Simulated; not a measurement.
**Single-point calculation, with input and output: Pd**

System: Pd (slab, 5 atoms in the cell).
Method: DFT, LDA, all-electron LAPW, Dirac equation with spin-orbit coupling.

The run did not end well. It belongs to a series of runs on one base structure; here: spin-orbit coupling on, LAPW. Figures and captions count atoms from 1; the log counts them from 0 in places.

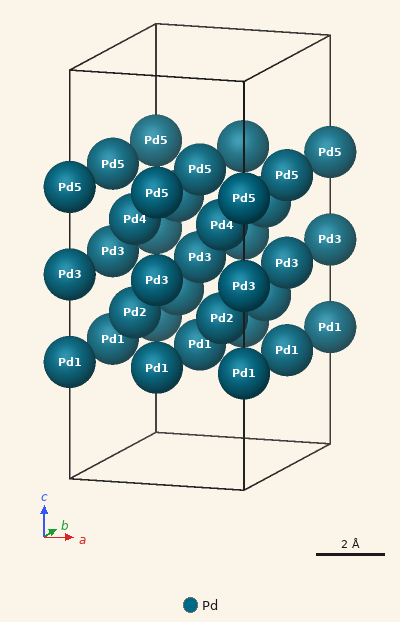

**Figure 1.** The structure as given in the input (spheres-only view of the 2 × 2 repeat of the cell, with the vacuum cut short, seen slightly off an axis; atoms are numbered from 1 in the order of the input). An atom can appear more than once, as a periodic image.

**Input file**
```yaml
crystal:
  lattice:
    - [2.716642592, 0.0, 0.0]
    - [0.0, 3.8419127978, 0.0]
    - [0.0, 0.0, 21.4333]
  atoms:
    - { symbol: Pd, position: [0.0, 0.0, 0.3776632541] }
    - { symbol: Pd, position: [0.5, 0.5, 0.4346504698] }
    - { symbol: Pd, position: [0.0, 0.0, 0.5000000004] }
    - { symbol: Pd, position: [0.5, 0.5, 0.5653495296] }
    - { symbol: Pd, position: [0.0, 0.0, 0.6223367461] }
kpoints:
  mp_grid: { grid: [13, 10, 1] }
scf:
  occupations: { method: fermi_dirac, width: 0.1 }
hamiltonian:
  xc: lda
  pseudopotentials: { kind: all_electron, lapw: { basis_error: 0.001 } }
output:
  forces: true
  stress: true
  eigenvalues: true
efield:
  axis: 3
  amplitude: 0
  dipole_correction: true
magnetization:
  noncollinear: true
  spin_orbit: true
```

Machine: 2 threads of Intel Xeon @ 2.90GHz (Ice Lake), 64 GiB of memory available, shared host.

Run as:
```bash
dft run input.yaml --threads 2 --pin off --max-ram 4096MiB --backend cpu --events-out ev --progress --plain --runs-dir out
```

**What the program printed**
```
LAPW: plane waves up to 8.822 Å⁻¹, error target 1.0e-3 eV per atom; Dirac's equation on spinors; Pd in spheres of 1.311 Å, 28 of its electrons in bands (how accurate: hamiltonian.pseudopotentials.lapw.basis_error, Limitations)
Engine: dft, x86_64-unknown-linux-gnu
Pseudopotentials: kind: all_electron
Pseudopotential: Pd, LAPW, valence charge 28, lapw/all_electron/dirac/gaussian/Pd, Dirac's equation, gaussian nucleus
Functional definition: SPW92
  exchange = slater_x
  correlation = pw_c
non-collinear run that drives no moment, with spin-orbit: no starting moment large enough to seed its density (crystal.atoms[].spin), no starting occupations that ask for one, no magnetisation constraint and no magnetic field, so the semilocal B_xc is pinned to zero
Crystal: 5 atoms, lattice volume = 223.702 Å³
Basis set: ecut = 296.50176949050615 eV, 2629 PW (Γ), exchange–correlation at level 2
Bands: 168, of which v1, the nominal top of the filled ones, is band 140 counted from 1 (139 counted from 0)
Symmetry: 4 space group operations + 4 with time reversal
k-points: 42 of 130
Non-local potential: Pd, projectors of the file, none
Initial density: superposition of atomic densities (neutral atoms: chi_scale 0, normalization atom)
Initial wavefunctions: plane waves of lowest kinetic energy (no species holds an atomic orbital)
Functional: x = slater, c = lda
iter 1 solved again at ethr=4.65e-3 eV; its pass at ethr=1.00e-1 eV (dr2=6.51e0 eV) is discarded
SCF iter   1: F=—  HF=-686038.945943 eV  |F-HF|=—  |Δ(HF+E_count)|=         —  Δρ=4.10e-2  dr2=6.50e0  dr2_m=0.00e0 (ungated)  ethr=4.65e-3  |M|=0.00e0 ∫|m|=0.00e0 μB  β_m=1.00  p=0.000 e·Å  D=1.02e-13 V/Å  ΔV_dip=-0.00 eV  dr2_dipole=3.42e-17  V_vac-E_F(+/−)=2.82/2.82 eV  ⟨swp⟩=2.1  Hψ=41602  notcnv=0
efield: sawtooth ramp at fractional position 0.9500 (placed from the atoms, in the widest stretch of the axis that holds none; the zero of the levels goes with the place), width 0.1000; the density the first Hamiltonian is built on has a dipole p = 0.000 e·Å; the dipole correction subtracts the counter field D = 7.86e-14 V/Å, which shifts the + side's vacuum level by -0.00 eV against the − side's; the planar-averaged density in the ramp window peaks in size at 1.8e-7 e/Å³
preconditioner: auto → LDOS  [metal: Δε(μ)=0.001 eV  Ē_g=7.713 eV  σ=0.100 eV  W_gap=0.00  n_scr=56 (ndim 8)  ℏωp=17.6 eV  f_vac=0.646  D(μ)=9.16/eV (n_scr^D=66)  β→1.0]
spin=Noncollinear: LDOS preconditioning applied to the charge; magnetization (m_x, m_y, m_z) channels mix plain (no charge-response kernel on spin).
SCF iter   2: F=—  HF=-686038.622847 eV  |F-HF|=—  |Δ(HF+E_count)|=   3.23e-1  Δρ=1.63e-2  dr2=1.14e0  dr2_m=0.00e0 (ungated)  ethr=4.64e-3  |M|=0.00e0 ∫|m|=0.00e0 μB  β_m=0.69  p=0.000 e·Å  D=6.22e-10 V/Å  ΔV_dip=-0.00 eV  dr2_dipole=2.57e-12  V_vac-E_F(+/−)=4.78/4.78 eV  ⟨swp⟩=3.0  Hψ=20936  notcnv=0  defer=2
SCF iter   3: F=—  HF=-686033.318115 eV  |F-HF|=—  |Δ(HF+E_count)|=    5.30e0  Δρ=6.63e-3  dr2=1.27e-1  dr2_m=0.00e0 (ungated)  ethr=8.15e-4  |M|=0.00e0 ∫|m|=0.00e0 μB  β_m=0.70  p=-0.000 e·Å  D=-6.52e-7 V/Å  ΔV_dip=0.00 eV  dr2_dipole=7.08e-13  V_vac-E_F(+/−)=5.21/5.21 eV  ⟨swp⟩=3.0  Hψ=23972  notcnv=0
SCF iter   4: F=—  HF=-686033.282992 eV  |F-HF|=—  |Δ(HF+E_count)|=         —  Δρ=2.81e-3  dr2=1.42e-1  dr2_m=0.00e0 (ungated)  ethr=9.09e-5  |M|=0.00e0 ∫|m|=0.00e0 μB  β_m=0.63  p=-0.000 e·Å  D=-3.46e-7 V/Å  ΔV_dip=0.00 eV  dr2_dipole=2.04e-13  V_vac-E_F(+/−)=4.94/4.94 eV  ⟨swp⟩=3.0  Hψ=23220  notcnv=0
the basis was enlarged: its passes take 6.3 MiB over the memory plan, 2 of 2 planned eigensolver slots
SCF iter   5: F=—  HF=-686033.272791 eV  |F-HF|=—  |Δ(HF+E_count)|=   1.02e-2  Δρ=1.50e-3  dr2=2.66e-2  dr2_m=0.00e0 (ungated)  ethr=9.09e-5  |M|=0.00e0 ∫|m|=0.00e0 μB  β_m=0.67  p=-0.000 e·Å  D=-2.53e-7 V/Å  ΔV_dip=0.00 eV  dr2_dipole=2.52e-13  V_vac-E_F(+/−)=5.05/5.05 eV  ⟨swp⟩=2.0  Hψ=20392  notcnv=0
SCF iter   6: F=—  HF=-686033.271489 eV  |F-HF|=—  |Δ(HF+E_count)|=   1.30e-3  Δρ=7.41e-4  dr2=7.64e-3  dr2_m=0.00e0 (ungated)  ethr=1.90e-5  |M|=0.00e0 ∫|m|=0.00e0 μB  β_m=0.61  p=-0.000 e·Å  D=-2.63e-8 V/Å  ΔV_dip=0.00 eV  dr2_dipole=9.56e-15  V_vac-E_F(+/−)=5.09/5.09 eV  ⟨swp⟩=2.0  Hψ=20404  notcnv=0
iter 7 solved again at ethr=2.22e-7 eV; its pass at ethr=5.45e-6 eV (dr2=3.11e-4 eV) is discarded
SCF iter   7: F=—  HF=-686033.270771 eV  |F-HF|=—  |Δ(HF+E_count)|=   7.18e-4  Δρ=3.23e-4  dr2=3.10e-4  dr2_m=0.00e0 (ungated)  ethr=2.22e-7  |M|=0.00e0 ∫|m|=0.00e0 μB  β_m=0.62  p=0.000 e·Å  D=5.84e-8 V/Å  ΔV_dip=-0.00 eV  dr2_dipole=7.83e-14  V_vac-E_F(+/−)=5.10/5.10 eV  ⟨swp⟩=2.0  Hψ=34914  notcnv=0
SCF iter   8: F=—  HF=-686033.270833 eV  |F-HF|=—  |Δ(HF+E_count)|=   6.11e-5  Δρ=8.42e-5  dr2=3.13e-5  dr2_m=0.00e0 (ungated)  ethr=2.21e-7  |M|=0.00e0 ∫|m|=0.00e0 μB  β_m=0.69  p=0.000 e·Å  D=3.52e-8 V/Å  ΔV_dip=-0.00 eV  dr2_dipole=1.27e-14  V_vac-E_F(+/−)=5.10/5.10 eV  ⟨swp⟩=2.0  Hψ=20400  notcnv=0
SCF iter   9: F=—  HF=-686033.270843 eV  |F-HF|=—  |Δ(HF+E_count)|=   1.09e-5  Δρ=2.73e-5  dr2=4.31e-6  dr2_m=0.00e0 (ungated)  ethr=2.24e-8  |M|=0.00e0 ∫|m|=0.00e0 μB  β_m=0.72  p=0.000 e·Å  D=8.55e-9 V/Å  ΔV_dip=-0.00 eV  dr2_dipole=3.06e-17  V_vac-E_F(+/−)=5.10/5.10 eV  ⟨swp⟩=2.4  Hψ=20462  notcnv=0
SCF iter  10: F=—  HF=-686033.270843 eV  |F-HF|=—  |Δ(HF+E_count)|=   1.94e-8  Δρ=1.31e-5  dr2=9.79e-7  dr2_m=0.00e0 (ungated)  ethr=3.08e-9  |M|=0.00e0 ∫|m|=0.00e0 μB  β_m=0.74  p=0.000 e·Å  D=2.02e-9 V/Å  ΔV_dip=-0.00 eV  dr2_dipole=2.98e-16  V_vac-E_F(+/−)=5.10/5.10 eV  ⟨swp⟩=2.0  Hψ=20396  notcnv=0
SCF iter  11: F=—  HF=-686033.270843 eV  |F-HF|=—  |Δ(HF+E_count)|=   6.52e-8  Δρ=5.79e-6  dr2=1.78e-7  dr2_m=0.00e0 (ungated)  ethr=7.00e-10  |M|=0.00e0 ∫|m|=0.00e0 μB  β_m=0.73  p=-0.000 e·Å  D=-4.65e-10 V/Å  ΔV_dip=0.00 eV  dr2_dipole=1.06e-17  V_vac-E_F(+/−)=5.10/5.10 eV  ⟨swp⟩=2.0  Hψ=20396  notcnv=0
```

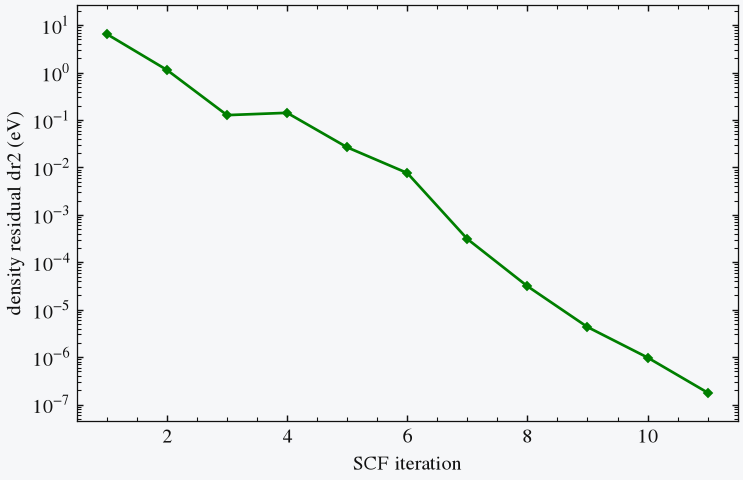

**Figure 2.** Convergence of the self-consistent field: density residual dr2 against the SCF iteration. The run ended after 11 iterations.

**Outcome**

| quantity | value |
| --- | --- |
| outcome | stopped at the time limit |
| wall time | 15 min (CPU time 28 min) |
| peak memory | 3.3 GiB |

**Diagnosis**

The run was cut off by its time limit, so the output is incomplete.
